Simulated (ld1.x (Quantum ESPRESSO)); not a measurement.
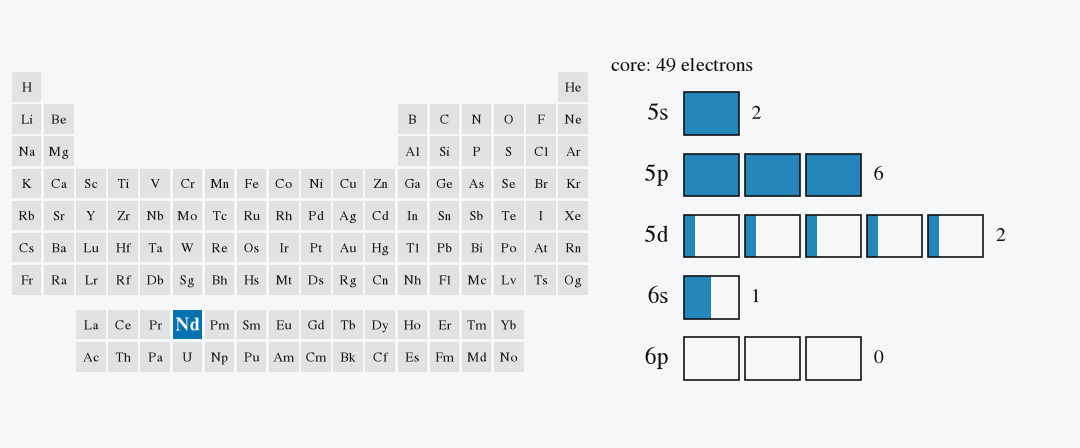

Left, the place of neodymium in the periodic table; right, the valence shells of the reference configuration: a box for each of the 2l + 1 orbitals, shaded by the share of the shell that is filled, with the electron count at the right.

Pseudopotential generation: Nd (part 1 of 2)

System: neodymium (Nd, Z = 60), core [Kr] 4d10 4f3, reference valence 5s2 5p6 5d2 6s1 6p0, valence charge 11.
Method: PAW potential, PBE, fully relativistic, made with ld1.x (Quantum ESPRESSO) 7.5.

**Output**
```
     Program LD1 v.7.5
     --------------------------- All-electron run ----------------------------

     Nd
     dirac relativistic calculation

     atomic number is 60.00
     dft =PBE   lsd =0 sic =0 latt =0  beta=0.20 tr2=1.0E-14
     Exchange-correlation= PBE
                           (   1   4   3   4   0   0   0)
     mesh =1257 r(mesh) = 100.04854 a.u. xmin = -7.00 dx = 0.01250
     1 Ry =  13.60569312 eV, c = 137.03599908

     n l j   nl                  e(Ry)          e(Ha)          e(eV)
     Spin orbit split results
     1 0 0.5 1S 1( 2.00)     -3187.4712     -1593.7356    -43367.7548
     2 0 0.5 2S 1( 2.00)      -515.6255      -257.8127     -7015.4417
     2 1 0.5 2P 1( 2.00)      -487.7911      -243.8955     -6636.7357
     2 1 1.5 2P 1( 4.00)      -449.5692      -224.7846     -6116.7004
     3 0 0.5 3S 1( 2.00)      -112.2184       -56.1092     -1526.8094
     3 1 0.5 3P 1( 2.00)      -100.3404       -50.1702     -1365.2012
     3 1 1.5 3P 1( 4.00)       -92.7118       -46.3559     -1261.4082
     4 0 0.5 4S 1( 2.00)       -22.6256       -11.3128      -307.8368
     4 1 0.5 4P 1( 2.00)       -18.1385        -9.0693      -246.7872
     4 1 1.5 4P 1( 4.00)       -16.4751        -8.2376      -224.1552
     3 2 1.5 3D 1( 4.00)       -72.0397       -36.0198      -980.1497
     3 2 2.5 3D 1( 6.00)       -70.3914       -35.1957      -957.7236
     5 0 0.5 5S 1( 2.00)        -3.0920        -1.5460       -42.0689
     5 1 0.5 5P 1( 2.00)        -1.8699        -0.9350       -25.4419
     5 1 1.5 5P 1( 4.00)        -1.6352        -0.8176       -22.2487
     4 2 1.5 4D 1( 4.00)        -9.0973        -4.5486      -123.7749
     4 2 2.5 4D 1( 6.00)        -8.8016        -4.4008      -119.7525
     4 3 2.5 4F 1( 1.29)        -0.4111        -0.2055        -5.5928
     4 3 3.5 4F 1( 1.71)        -0.3778        -0.1889        -5.1406
     5 2 1.5 5D 1( 0.80)        -0.1561        -0.0781        -2.1239
     5 2 2.5 5D 1( 1.20)        -0.1416        -0.0708        -1.9269
     6 0 0.5 6S 1( 1.00)        -0.2455        -0.1228        -3.3403
     6 1 0.5 6P 1( 0.00)        -0.0871        -0.0435        -1.1849
     6 1 1.5 6P 1( 0.00)        -0.0754        -0.0377        -1.0259
     Averaged results
     1 0     1S 1( 2.00)     -3187.4712     -1593.7356    -43367.7548
     2 0     2S 1( 2.00)      -515.6255      -257.8127     -7015.4417
     2 1     2P 1( 6.00)      -462.3098      -231.1549     -6290.0455
     3 0     3S 1( 2.00)      -112.2184       -56.1092     -1526.8094
     3 1     3P 1( 6.00)       -95.2547       -47.6273     -1296.0059
     4 0     4S 1( 2.00)       -22.6256       -11.3128      -307.8368
     4 1     4P 1( 6.00)       -17.0296        -8.5148      -231.6992
     3 2     3D 1(10.00)       -71.0507       -35.5254      -966.6941
     5 0     5S 1( 2.00)        -3.0920        -1.5460       -42.0689
     5 1     5P 1( 6.00)        -1.7135        -0.8567       -23.3131
     4 2     4D 1(10.00)        -8.9199        -4.4600      -121.3615
     4 3     4F 1( 3.00)        -0.3921        -0.1960        -5.3344
     5 2     5D 1( 2.00)        -0.1474        -0.0737        -2.0057
     6 0     6S 1( 1.00)        -0.2455        -0.1228        -3.3403
     6 1     6P 1( 0.00)        -0.0793        -0.0396        -1.0789

     final scf error:  2.0E-15 reached in  31 iterations

     Etot =  -19259.542710 Ry,   -9629.771355 Ha, -262039.427803 eV

     Ekin =   20772.472891 Ry,   10386.236445 Ha,  282623.891561 eV
     Encl =  -47041.066351 Ry,  -23520.533176 Ha, -640026.312955 eV
     Eh   =    7454.757274 Ry,    3727.378637 Ha,  101427.139781 eV
     Exc  =    -445.706524 Ry,    -222.853262 Ha,   -6064.146189 eV

     normalization and overlap integrals

     s(1S/1S) =  1.000000  <r> =   0.0236  <r2> =    0.0008  r(max) =   0.0151
     s(2S/2S) =  1.000000  <r> =   0.1005  <r2> =    0.0120  r(max) =   0.0857
     s(2P/2P) =  1.000000  <r> =   0.0842  <r2> =    0.0088  r(max) =   0.0651
     s(2P/2P) =  1.000000  <r> =   0.0906  <r2> =    0.0100  r(max) =   0.0702
     s(3S/3S) =  1.000000  <r> =   0.2659  <r2> =    0.0809  r(max) =   0.2449
     s(3P/3P) =  1.000000  <r> =   0.2557  <r2> =    0.0760  r(max) =   0.2301
     s(3P/3P) =  1.000000  <r> =   0.2681  <r2> =    0.0833  r(max) =   0.2419
     s(4S/4S) =  1.000000  <r> =   0.6062  <r2> =    0.4148  r(max) =   0.5659
     s(4P/4P) =  1.000000  <r> =   0.6223  <r2> =    0.4406  r(max) =   0.5730
     s(4P/4P) =  1.000000  <r> =   0.6502  <r2> =    0.4807  r(max) =   0.5949
     s(3D/3D) =  1.000000  <r> =   0.2395  <r2> =    0.0676  r(max) =   0.1956
     s(3D/3D) =  1.000000  <r> =   0.2434  <r2> =    0.0697  r(max) =   0.1980
     s(5S/5S) =  1.000000  <r> =   1.4528  <r2> =    2.3737  r(max) =   1.3076
     s(5P/5P) =  1.000000  <r> =   1.6344  <r2> =    3.0330  r(max) =   1.4271
     s(5P/5P) =  1.000000  <r> =   1.7235  <r2> =    3.3762  r(max) =   1.5003
     s(4D/4D) =  1.000000  <r> =   0.6974  <r2> =    0.5642  r(max) =   0.6100
     s(4D/4D) =  1.000000  <r> =   0.7073  <r2> =    0.5801  r(max) =   0.6176
     s(4F/4F) =  1.000000  <r> =   1.0013  <r2> =    1.3346  r(max) =   0.6493
     s(4F/4F) =  1.000000  <r> =   1.0144  <r2> =    1.3753  r(max) =   0.6493
     s(5D/5D) =  1.000000  <r> =   3.0639  <r2> =   11.7015  r(max) =   2.1026
     s(5D/5D) =  1.000000  <r> =   3.1720  <r2> =   12.5870  r(max) =   2.1558
     s(6S/6S) =  1.000000  <r> =   4.3980  <r2> =   22.0497  r(max) =   3.6901
     s(6P/6P) =  1.000000  <r> =   6.0518  <r2> =   42.4081  r(max) =   4.8581
     s(6P/6P) =  1.000000  <r> =   6.4151  <r2> =   47.6279  r(max) =   5.1715

     ------------------------ End of All-electron run ------------------------

     --------------------- Generating PAW atomic setup --------------------

      Generating local pot.: lloc=3, j= 2.50, matching radius rcloc =   3.6000

      Generating local pot.: lloc=3, j= 3.50, matching radius rcloc =   3.6000

      Computing core charge for nlcc:

       r > 1.08 : true rho core
       r < 1.08 : rho core = a sin(br)/r    a=  16.79  b=   2.48

      Integrated core pseudo-charge :   9.97

     Fully relativistic calculation: |psi|^2

     Wfc 5S LC norm =  0.99977104 SC norm =  0.00022896 missing  0.00000000
     Speed at rcutus      0.383 a.u.,  v/c =  0.002796,  (v/c)^2 = -0.00000782

     Wfc 6S LC norm =  0.99997591 SC norm =  0.00002273 missing  0.00000137
     Speed at rcutus      0.389 a.u.,  v/c =  0.002838,  (v/c)^2 =  0.00000806

     Wfc 5P LC norm =  0.99981880 SC norm =  0.00018118 missing  0.00000001
     Speed at rcutus      0.206 a.u.,  v/c =  0.001506,  (v/c)^2 = -0.00000227

     Wfc 5P LC norm =  0.99983611 SC norm =  0.00016383 missing  0.00000006
     Speed at rcutus      0.218 a.u.,  v/c =  0.001594,  (v/c)^2 = -0.00000254

     Wfc 6P LC norm =  0.99998817 SC norm =  0.00001161 missing  0.00000022
     Speed at rcutus      0.254 a.u.,  v/c =  0.001855,  (v/c)^2 =  0.00000344

     Wfc 6P LC norm =  0.99998949 SC norm =  0.00000872 missing  0.00000180
     Speed at rcutus      0.220 a.u.,  v/c =  0.001608,  (v/c)^2 =  0.00000259

     Wfc 5D LC norm =  0.99994310 SC norm =  0.00005689 missing  0.00000002
     Speed at rcutus      0.562 a.u.,  v/c =  0.004102,  (v/c)^2 =  0.00001683

     Wfc 5D LC norm =  0.99994662 SC norm =  0.00005129 missing  0.00000209
     Speed at rcutus      0.562 a.u.,  v/c =  0.004101,  (v/c)^2 =  0.00001681
      Wfc-us  5S rcutus= 2.536  Estimated cut-off energy=     8.78 Ry
      Wfc-us  6S rcutus= 2.536  Estimated cut-off energy=    17.83 Ry
      Wfc-us  5P rcutus= 3.176  Estimated cut-off energy=     8.79 Ry
      Wfc-us  5P rcutus= 3.176  Estimated cut-off energy=     8.70 Ry
      Wfc-us  6P rcutus= 3.176  Estimated cut-off energy=    16.46 Ry
      Wfc-us  6P rcutus= 3.176  Estimated cut-off energy=    16.29 Ry
      Wfc-us  5D rcutus= 2.666  Estimated cut-off energy=    15.93 Ry
      Wfc-us  5D rcutus= 2.666  Estimated cut-off energy=    15.89 Ry
      Wfc-us  5D rcutus= 2.666  Estimated cut-off energy=    22.98 Ry
      Wfc-us  5D rcutus= 2.666  Estimated cut-off energy=    22.39 Ry

     Required augmentation: PSQ   radius:    3.200000

     Q pseudized with Bessel functions
     Expected ecutrho=      83.6471 due to l1=  0   l2=  2

     Estimated PAW energy = -500.885509 Ryd

     The PAW screened D coefficients
     9.77833     6.05536     0.00000     0.00000     0.00000     0.00000
     0.00000     0.00000     0.00000     0.00000
     6.05536     3.18968     0.00000     0.00000     0.00000     0.00000
     0.00000     0.00000     0.00000     0.00000
     0.00000     0.00000    -0.05563     0.00000     2.06551     0.00000
     0.00000     0.00000     0.00000     0.00000
     0.00000     0.00000     0.00000     0.43747     0.00000     1.89857
     0.00000     0.00000     0.00000     0.00000
     0.00000     0.00000     2.06551     0.00000     2.29383     0.00000
     0.00000     0.00000     0.00000     0.00000
     0.00000     0.00000     0.00000     1.89857     0.00000     1.72111
     0.00000     0.00000     0.00000     0.00000
     0.00000     0.00000     0.00000     0.00000     0.00000     0.00000
     0.34638     0.00000     0.73001     0.00000
     0.00000     0.00000     0.00000     0.00000     0.00000     0.00000
     0.00000     0.32148     0.00000     0.68885
     0.00000     0.00000     0.00000     0.00000     0.00000     0.00000
     0.73001     0.00000     0.73219     0.00000
     0.00000     0.00000     0.00000     0.00000     0.00000     0.00000
     0.00000     0.68885     0.00000     0.71340

     The PAW descreened D coefficients (US)
     4.05899     0.69079     0.00000     0.00000     0.00000     0.00000
     0.00000     0.00000     0.00000     0.00000
     0.69079    -0.68468     0.00000     0.00000     0.00000     0.00000
     0.00000     0.00000     0.00000     0.00000
     0.00000     0.00000     5.68390     0.00000     0.19614     0.00000
     0.00000     0.00000     0.00000     0.00000
     0.00000     0.00000     0.00000     4.92708     0.00000     0.25150
     0.00000     0.00000     0.00000     0.00000
     0.00000     0.00000     0.19614     0.00000    -2.12225     0.00000
     0.00000     0.00000     0.00000     0.00000
     0.00000     0.00000     0.00000     0.25150     0.00000    -1.49204
     0.00000     0.00000     0.00000     0.00000
     0.00000     0.00000     0.00000     0.00000     0.00000     0.00000
     0.80754     0.00000     1.01519     0.00000
     0.00000     0.00000     0.00000     0.00000     0.00000     0.00000
     0.00000     0.71016     0.00000     0.94213
     0.00000     0.00000     0.00000     0.00000     0.00000     0.00000
     1.01519     0.00000     0.89485     0.00000
     0.00000     0.00000     0.00000     0.00000     0.00000     0.00000
     0.00000     0.94213     0.00000     0.88566

     ------------------- End of pseudopotential generation -------------------
```

(Continued in part 2.) Outcome of the run: generated.

Timing: the calculation behind this took 4.2 s (wall time) on one thread (processor not recorded).
